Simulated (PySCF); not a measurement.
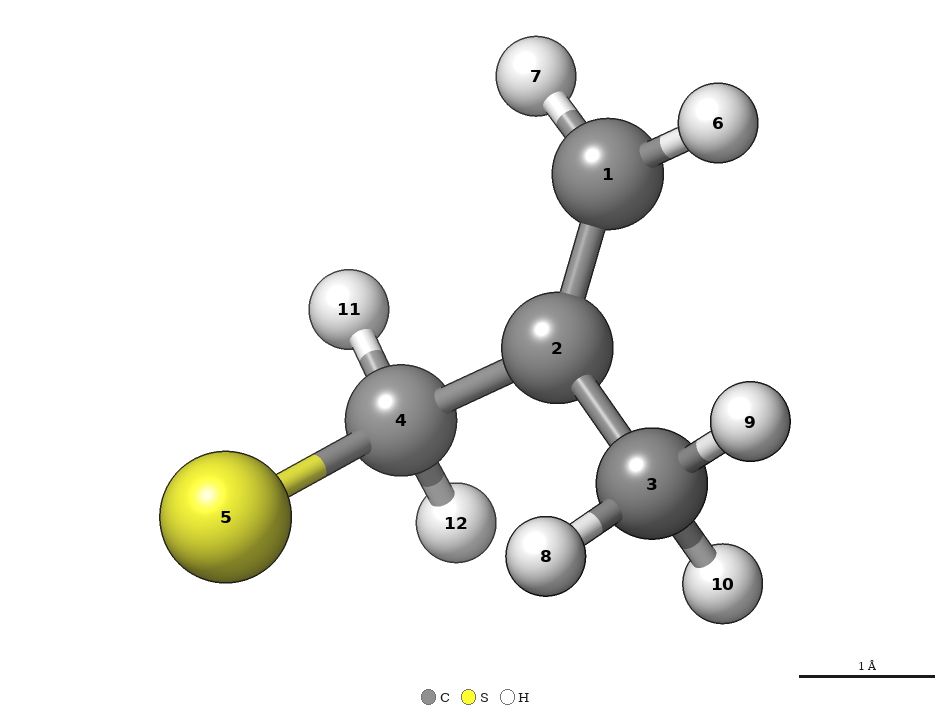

The view is orthographic, and the bar gives the scale. State: charge −1, singlet. Computed geometry: PBE0-D3(BJ)/def2-SVP optimisation. No frequency run is at hand to confirm it as a minimum.

Write Cartesian coordinates in Å in the frame of the picture: x to the right, y up, z towards the viewer, origin at the mean of the atomic positions.

```xyz
12
C4H7S
C    0.48   1.51  -0.07
C    0.10   0.22  -0.04
C    0.80  -0.78   0.82
C   -1.06  -0.31  -0.84
S   -2.36  -1.03   0.22
H    1.30   1.89   0.55
H   -0.06   2.24  -0.70
H    0.02  -1.32   1.38
H    1.53  -0.32   1.51
H    1.33  -1.53   0.19
H   -1.44   0.51  -1.47
H   -0.65  -1.07  -1.54
```

Cost: the PBE0-D3(BJ)/def2-SVP geometry optimisation behind this (12 atoms in its input) needed 22 s of wall time on one thread (processor not recorded).
